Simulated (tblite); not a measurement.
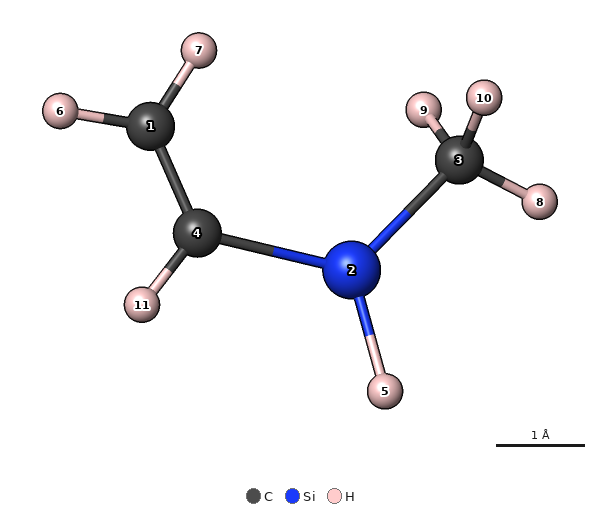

Fig. 1: The input geometry (ball-and-stick view, seen at a tilt; atoms are numbered from 1 in the order of the input). Bond lengths as drawn: C–C 1.34 Å, C–H 1.08 to 1.09 Å, C–Si 1.86 to 1.87 Å and H–Si 1.45 Å.

Frequency calculation, with input and output: C$_{3}$H$_{7}$Si (charge +1)

- system: C$_{3}$H$_{7}$Si, charge +1, SMILES C=C[SiH+]C
- method: GFN2-xTB harmonic vibrations, gas phase (tblite 0.8.0)

### Input file
```
{"job": {"kind": "ir", "xc": "GFN2-xTB", "basis": "xTB"}, "charge": 1, "multiplicity": 1}
C     -0.457122    -2.293662    -0.579714
Si    -0.650172     0.546657    -0.489274
C     -2.064946     0.761457     0.721499
C     -0.006212    -1.117818    -1.025675
H      0.025466     1.697823    -1.067369
H     -0.037478    -3.223188    -0.931874
H     -1.250473    -2.384519     0.145473
H     -2.403385     1.799493     0.768929
H     -2.926923     0.149214     0.448517
H     -1.771498     0.470938     1.732138
H      0.798613    -1.120423    -1.758008
```

The first line tells a small driver script what to run in tblite; the rest is the geometry in Å.

Run as:
```bash
OMP_NUM_THREADS=1 python <driver script> task.json out
```

### What the program printed
```
mode    cm-1     km/mol
  1     -11.1      0.15
  2      75.3      0.62
  3     114.5      2.94
  4     346.4     17.60
  5     387.2      1.12
  6     530.4     38.44
  7     583.3     89.13
  8     689.9     20.45
  9     795.8     76.46
 10     811.5     64.51
 11     850.4    195.75
 12     936.5      1.80
 13    1001.1     41.09
 14    1002.4     10.03
 15    1245.1      2.42
 16    1340.6     64.49
 17    1382.2     41.68
 18    1386.5     19.26
 19    1389.1      1.51
 20    1604.7     49.73
 21    2364.9     97.56
 22    2980.0      6.94
 23    2987.8      3.29
 24    2989.5      8.81
 25    2994.8     29.16
 26    3090.7      3.42
 27    3116.8      0.79
ZPE 221.361  H(298)-E 241.715  G(298)-E 141.740 kJ/mol  S 335.32 J/(mol K)
```

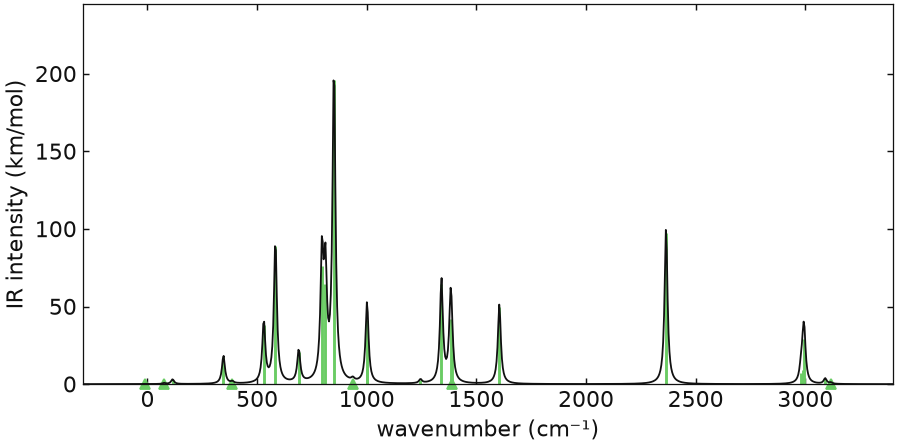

Fig. 2: Harmonic infrared spectrum, unscaled: sticks (degenerate modes added up, dark ones marked on the axis) with a Lorentzian envelope of 16 cm⁻¹ full width, scaled to the tallest stick; imaginary modes are drawn at negative wavenumbers. 27 modes from 11i to 3117 cm⁻¹, 1 imaginary beyond 8i (11i cm⁻¹): not a clean minimum; so soft a mode can be a shallow saddle, an incomplete relaxation or noise of the force constants. The strongest line is at 850 cm⁻¹ (196 km/mol).

### Key numbers

| quantity | value |
| --- | --- |
| outcome | converged |
| total energy | −305.8241 eV |
| zero-point energy | 52.9060 kcal/mol |
| hardware | 1 CPU thread, shared host |
| peak memory | 0.35 GiB |

Run time: the GFN2-xTB harmonic vibrations run behind this (11 atoms in its input) took 0.26 s of wall time on one thread of Arm Neoverse V1. The machine was shared with other jobs.
